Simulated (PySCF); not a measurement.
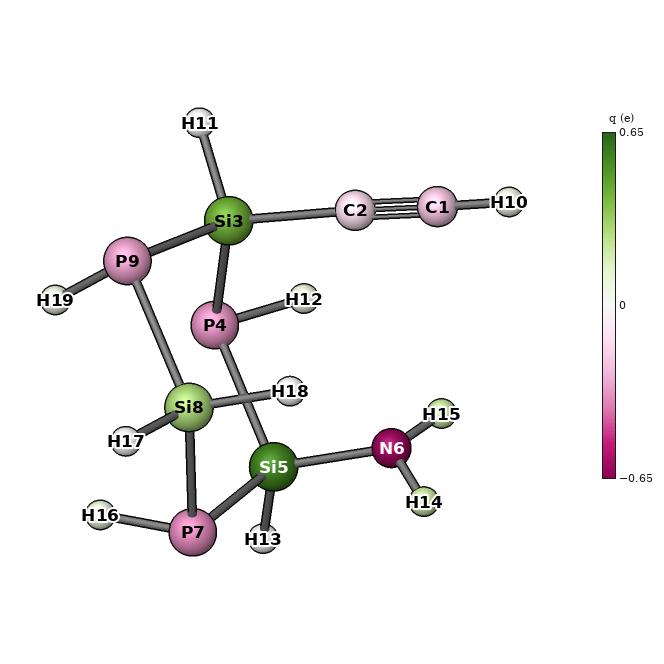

Atoms are coloured by their Mulliken charges. The computed structure is the end point of a GFN2-xTB optimisation. No frequency run is at hand to confirm it as a minimum. Level of theory: PBE0/pcSseg-1, gas phase (PySCF 2.14.0).

Q: Which atom carries the highest charge (most positive or least negative)?

A: Si5 (0.56 e).

Q: And the lowest?

A: N6 (−0.62 e).

List the Mulliken charges.

| atom | value (e) |
| --- | --- |
| C1 | −0.21 |
| C2 | −0.13 |
| Si3 | 0.43 |
| P4 | −0.33 |
| Si5 | 0.56 |
| N6 | −0.62 |
| P7 | −0.35 |
| Si8 | 0.28 |
| P9 | −0.30 |
| H10 | 0.06 |
| H11 | 0.01 |
| H12 | 0.08 |
| H13 | −0.04 |
| H14 | 0.20 |
| H15 | 0.20 |
| H16 | 0.08 |
| H17 | −0.02 |
| H18 | 0.00 |
| H19 | 0.08 |

Mulliken values depend strongly on the basis set and can even reverse the polarity of a bond. The geometry is semi-empirical. Around P, Si such bond lengths and angles can be off by a tenth of an ångström or more and by several degrees, and values that hang on the shape move with them.

Cost: the PBE0/pcSseg-1 NMR shielding run behind this (19 atoms in its input) took 52 s (wall time) on one thread (processor not recorded).
